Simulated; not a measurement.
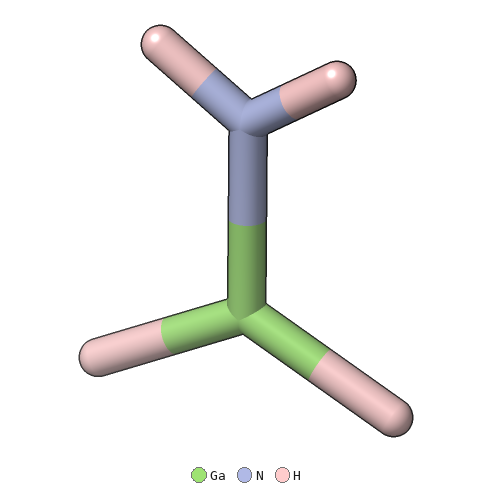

Computed geometry: PBE0-D4/def2-TZVP optimisation. Level of theory: RKS PBE0-D4/def2-TZVP.

Computed properties:

The species is GaH₄N.
- dipole moment: 1.00 D
- harmonic zero-point energy: 101.8 kJ/mol

The PBE0-D4/def2-TZVP vibrational analysis behind this (6 atoms in its input) took 20 s of wall time on 4 threads of Arm Neoverse V1. The host was shared, and the program was a development build.
